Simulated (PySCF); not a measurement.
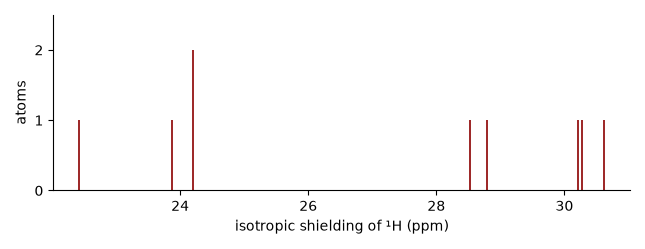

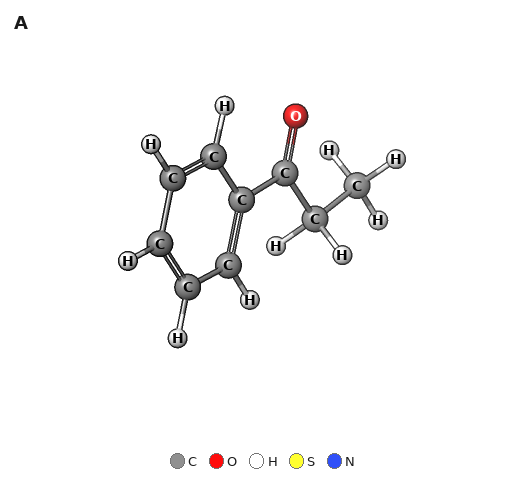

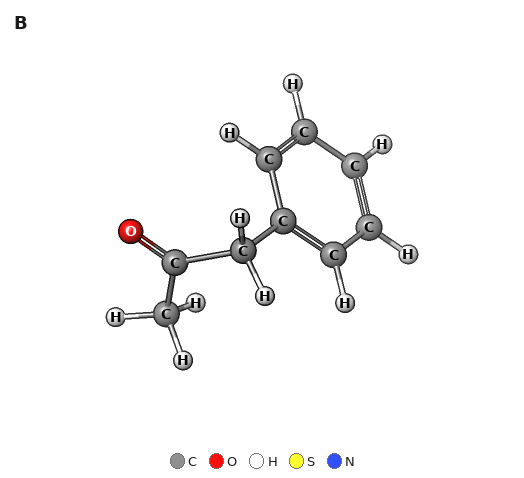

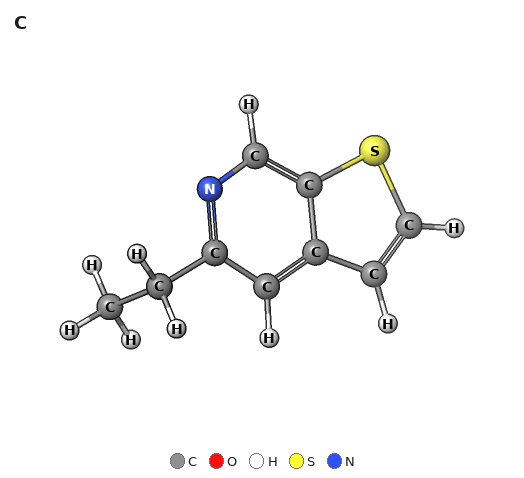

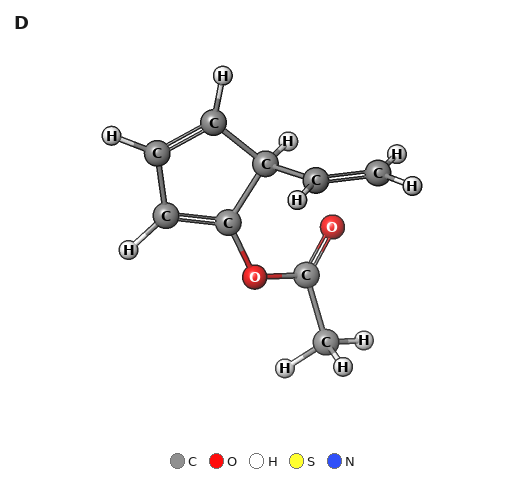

The sticks are computed shieldings of one of the molecules, for one fixed geometry (GFN2-xTB) without averaging over rotations. Low shielding means a high chemical shift. Method: GIAO PBE0/pcSseg-1 NMR shielding, non-relativistic, gas phase (PySCF 2.14.0).

Match the spectrum to a structure.

Answer. C, `CCc1cc2ccsc2cn1`. Its 9 H atoms give lines at 22.43, 23.88, 24.21 (2 atoms), 28.53, 28.79, 30.21, 30.27, 30.62 ppm.

Timing: 4 timed runs behind this (PBE0/pcSseg-1 NMR shielding; inputs of 20 to 21 atoms) took 39 to 85 s of wall time each, on one thread (processor not recorded).
